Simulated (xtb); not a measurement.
**Run report: C₄H₄P (charge −1), geometry relaxation (part 1 of 3)**

- system: C₄H₄P, charge −1
- method: GFN1-xTB (xtb 6.7.1)

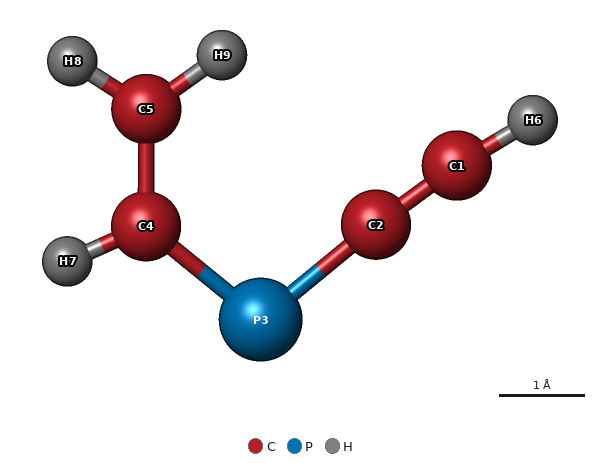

Fig. 1: The input geometry (ball-and-stick view, seen on its broad side; atoms are numbered from 1 in the order of the input). Bond lengths as drawn: C–C 1.19 to 1.39 Å, C–H 1.03 to 1.12 Å and C–P 1.77 to 1.78 Å.

Input file (coord)
```
$coord
      2.644369355234      3.020009114287      2.225114717224  c
      2.601793825646      1.422529134835      0.635061361442  c
      2.731977058371     -0.946998452834     -1.743499117102  p
     -0.422675042295     -2.067851709133     -1.676508325984  c
     -2.502450923274     -1.089389316324     -0.390549698176  c
      2.871986866945      4.369160183702      3.680355011276  h
     -0.857349845481     -3.467949794868     -2.943853151465  h
     -4.337847421817     -1.791611544235     -0.628012682997  h
     -2.419813199845      0.269663917984      1.222671699894  h
$end
```

File xcontrol
```
$chrg -1
$spin 0
$end
```

Launch command:
```bash
xtb coord --input xcontrol --gfn 1 -o normal > xtb.out 2> xtb.err
```

Output
```
* xtb version 6.7.1
   ID    Z sym.   atoms
    1    6 c      1, 2, 4, 5
    2   15 p      3
    3    1 h      6-9

           -------------------------------------------------
          |                Calculation Setup                |
           -------------------------------------------------

          program call               : xtb coord --input xcontrol --gfn 1 -o normal
          coordinate file            : coord
          omp threads                :                     1

           -------------------------------------------------
          |                 G F N 1 - x T B                 |
           -------------------------------------------------

      * Hamiltonian:
        H0-scaling (s, p, d)           1.850000    2.250000    2.000000
        zeta-weighting                 0.000000
      * Dispersion:
        s8                             2.400000
        a1                             0.630000
        a2                             5.000000
        s9                             0.000000
      * Repulsion:
        kExp                           1.500000
        rExp                           1.000000
      * Coulomb:
        alpha                          2.000000
        third order                    atomic
        anisotropic                    false
      * Halogen bond correction:
        rad-scale                      1.300000
        damping                        0.440000

          ...................................................
          :                      SETUP                      :
          :.................................................:
          :  # basis functions                  34          :
          :  # atomic orbitals                  33          :
          :  # shells                           19          :
          :  # electrons                        26          :
          :  # halogen bonds                     0          :
          :  max. iterations                   250          :
          :  Hamiltonian                  GFN1-xTB          :
          :  restarted?                      false          :
          :  GBSA solvation                  false          :
          :  PC potential                    false          :
          :  electronic temp.          300.0000000     K    :
          :  accuracy                    1.0000000          :
          :  -> integral cutoff          0.2500000E+02      :
          :  -> integral neglect         0.1000000E-07      :
          :  -> SCF convergence          0.1000000E-05 Eh   :
          :  -> wf. convergence          0.2000000E-04 e    :
          :  Broyden damping             0.4000000          :
          :  net charge                         -1          :
          :  unpaired electrons                  0          :
          ...................................................

 iter      E             dE          RMSdq      gap      omega  full diag
   1    -13.5306667 -0.135307E+02  0.986E+00    2.13       0.0  T
   2    -13.5322009 -0.153424E-02  0.568E+00    2.56       1.0  T
   3    -13.1654460  0.366755E+00  0.520E+00    1.80       1.0  T
   4    -13.5566511 -0.391205E+00  0.488E-01    2.21       1.0  T
   5    -13.5584237 -0.177258E-02  0.145E-01    2.21       1.0  T
   6    -13.5584396 -0.158672E-04  0.674E-02    2.20       1.0  T
   7    -13.5584536 -0.139844E-04  0.145E-02    2.21       2.3  T
   8    -13.5584538 -0.185829E-06  0.103E-02    2.21       3.2  T
   9    -13.5584543 -0.565215E-06  0.111E-03    2.21      30.0  T
  10    -13.5584543 -0.346037E-08  0.907E-04    2.21      36.8  T
  11    -13.5584543 -0.603810E-08  0.330E-05    2.21    1010.5  T
  12    -13.5584543 -0.957456E-12  0.146E-05    2.21    2282.8  T

   *** convergence criteria satisfied after 12 iterations ***

         #    Occupation            Energy/Eh            Energy/eV
      -------------------------------------------------------------
         1        2.0000           -0.4708107             -12.8114
       ...           ...                  ...                  ...
         7        2.0000           -0.2850427              -7.7564
         8        2.0000           -0.2501012              -6.8056
         9        2.0000           -0.2483303              -6.7574
        10        2.0000           -0.2385737              -6.4919
        11        2.0000           -0.2108271              -5.7369
        12        2.0000           -0.1880646              -5.1175
        13        2.0000           -0.1026849              -2.7942 (HOMO)
        14                         -0.0215194              -0.5856 (LUMO)
        15                          0.0053054               0.1444
        16                          0.0431560               1.1743
        17                          0.0836522               2.2763
        18                          0.0918696               2.4999
       ...                                ...                  ...
        33                          1.6673417              45.3707
      -------------------------------------------------------------
                  HL-Gap            0.0811655 Eh            2.2086 eV
             Fermi-level           -0.0621022 Eh           -1.6899 eV

 SCC (total)                   0 d,  0 h,  0 min,  0.016 sec
 SCC setup                      ...        0 min,  0.000 sec (  2.330%)
 Dispersion                     ...        0 min,  0.000 sec (  0.429%)
 classical contributions        ...        0 min,  0.000 sec (  0.203%)
 integral evaluation            ...        0 min,  0.004 sec ( 21.528%)
 iterations                     ...        0 min,  0.006 sec ( 35.013%)
 molecular gradient             ...        0 min,  0.006 sec ( 38.313%)
 printout                       ...        0 min,  0.000 sec (  1.984%)

         :::::::::::::::::::::::::::::::::::::::::::::::::::::
         ::                     SUMMARY                     ::
         :::::::::::::::::::::::::::::::::::::::::::::::::::::
         :: total energy             -13.301751161837 Eh    ::
         :: gradient norm              0.136495519732 Eh/a0 ::
         :: HOMO-LUMO gap              2.208625151377 eV    ::
         ::.................................................::
         :: SCC energy               -13.558454344495 Eh    ::
         :: -> electrostatic           0.110069375378 Eh    ::
         :: repulsion energy           0.260152398770 Eh    ::
         :: dispersion energy         -0.003449216112 Eh    ::
         :: halogen bond corr.         0.000000000000 Eh    ::
         :: add. restraining           0.000000000000 Eh    ::
         :: total charge              -1.000000000000 e     ::
         :::::::::::::::::::::::::::::::::::::::::::::::::::::

      -----------------------------------------------------------
     |                   =====================                   |
     |                        A N C O P T                        |
     |                   =====================                   |
     |               Approximate Normal Coordinate               |
     |                Rational Function Optimizer                |
      -----------------------------------------------------------
      -----------------------------------------------------------
     |                   =====================                   |
     |                        A N C O P T                        |
     |                   =====================                   |
     |               Approximate Normal Coordinate               |
     |                Rational Function Optimizer                |
      -----------------------------------------------------------

          ...................................................
          :                      SETUP                      :
          :.................................................:
          :   optimization level            normal          :
          :   max. optcycles                   200          :
          :   ANC micro-cycles                  20          :
          :   degrees of freedom                21          :
          :.................................................:
          :   RF solver                   davidson          :
          :   write xtbopt.log                true          :
          :   linear?                        false          :
          :   energy convergence         0.5000000E-05 Eh   :
          :   grad. convergence          0.1000000E-02 Eh/α :
          :   maxmium RF displ.          1.0000000          :
          :   Hlow (freq-cutoff)         0.1000000E-01      :
          :   Hmax (freq-cutoff)         5.0000000          :
          :   S6 in model hess.         20.0000000          :
          ...................................................

generating ANC from exact Hessian ...
Using Lindh-Hessian (1995)
 Shifting diagonal of input Hessian by    9.8014113405923611E-003
 Lowest  eigenvalues of input Hessian
    0.000000    0.000000    0.000000    0.000000    0.000000    0.010000
    0.000000    0.010484    0.014203    0.015772    0.029780    0.042040
    0.046259    0.096879    0.115481    0.122055    0.164143    0.231470
 Highest eigenvalues
    0.843282    0.922957    1.137521    1.427176    1.724275    2.495042

........................................................................
.............................. CYCLE    1 ..............................
........................................................................

 iter      E             dE          RMSdq      gap      omega  full diag
   1    -13.5584543 -0.135585E+02  0.413E-06    2.21       0.0  T
   2    -13.5584543  0.444089E-13  0.294E-06    2.21   11327.6  T
   3    -13.5584543 -0.147438E-12  0.195E-06    2.21   17104.9  T
     SCC iter.                  ...        0 min,  0.003 sec
     gradient                   ...        0 min,  0.008 sec
 * total energy  :   -13.3017512 Eh     change       -0.2289724E-11 Eh
   gradient norm :     0.1364944 Eh/α   predicted     0.0000000E+00 (-100.00%)
   displ. norm   :     0.2221100 α      lambda       -0.1516257E-01
   maximum displ.:     0.1062256 α      in ANC's #5, #8, #4, ...

........................................................................
.............................. CYCLE    2 ..............................
........................................................................

 iter      E             dE          RMSdq      gap      omega  full diag
   1    -13.5381626 -0.135382E+02  0.232E-01    2.25       0.0  T
   2    -13.5386162 -0.453634E-03  0.879E-02    2.24       1.0  T
   3    -13.5386655 -0.492494E-04  0.309E-02    2.25       1.1  T
   4    -13.5386661 -0.569821E-06  0.804E-03    2.25       4.1  T
   5    -13.5386660  0.396660E-07  0.418E-03    2.25       8.0  T
   6    -13.5386661 -0.469166E-07  0.264E-03    2.25      12.6  T
   7    -13.5386661 -0.894424E-07  0.291E-04    2.25     114.4  T
   8    -13.5386661 -0.113845E-09  0.148E-04    2.25     225.1  T
   9    -13.5386661 -0.125246E-09  0.924E-06    2.25    3608.8  T
     SCC iter.                  ...        0 min,  0.005 sec
     gradient                   ...        0 min,  0.006 sec
 * total energy  :   -13.3105932 Eh     change       -0.8842020E-02 Eh
   gradient norm :     0.0302839 Eh/α   predicted    -0.7955293E-02 ( -10.03%)
   displ. norm   :     0.1603990 α      lambda       -0.1993893E-02
   maximum displ.:     0.0954788 α      in ANC's #5, #2, #1, ...

........................................................................
.............................. CYCLE    3 ..............................
........................................................................

 iter      E             dE          RMSdq      gap      omega  full diag
   1    -13.5427671 -0.135428E+02  0.847E-02    2.30       0.0  T
   2    -13.5427783 -0.112153E-04  0.361E-02    2.28       1.0  T
   3    -13.5427872 -0.896999E-05  0.365E-02    2.30       1.0  T
   4    -13.5427976 -0.103634E-04  0.125E-02    2.29       2.7  T
   5    -13.5427977 -0.132335E-06  0.232E-03    2.29      14.3  T
   6    -13.5427978 -0.141784E-07  0.818E-04    2.29      40.8  T
   7    -13.5427978 -0.259941E-08  0.854E-05    2.29     390.4  T
   8    -13.5427978 -0.145626E-10  0.172E-05    2.29    1938.3  T
     SCC iter.                  ...        0 min,  0.003 sec
     gradient                   ...        0 min,  0.007 sec
 * total energy  :   -13.3115627 Eh     change       -0.9694918E-03 Eh
   gradient norm :     0.0070608 Eh/α   predicted    -0.1022597E-02 (   5.48%)
   displ. norm   :     0.2330657 α      lambda       -0.9359033E-03
   maximum displ.:     0.1449942 α      in ANC's #2, #3, #4, ...

........................................................................
.............................. CYCLE    4 ..............................
........................................................................
```

The xtb run behind this (9 atoms in its input) took 0.29 s of wall time on one thread of Intel Xeon at 2.5 GHz (Skylake/Cascade Lake). The host was shared with other jobs, which can slow a run.
